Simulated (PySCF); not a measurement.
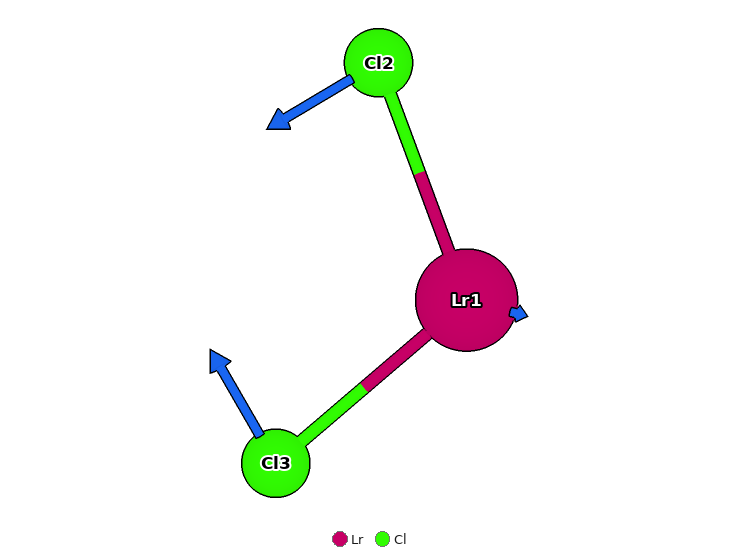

The arrows show one normal mode. State: charge +1, singlet. Harmonic vibrations computed with RKS-based B3LYP, Lr Stuttgart RSC 1997 with ECP60, Cl def2-SVP; scalar-relativistic core potentials; density fitting (PySCF 2.14.0) at a stationary point of the same level.

**What kind of motion is it?**

Mostly Cl–Lr–Cl bending.

**Estimate its harmonic wavenumber.**

95 cm⁻¹, symmetry a1 in C2v, infrared intensity 2.3 km/mol; it is mode 1 of 3 counted from the lowest.

The search tried a few shapes and spins; others may lie lower.

Timing: the PySCF run behind this (3 atoms in its input) took 2.6 min on 2 threads (processor not recorded).
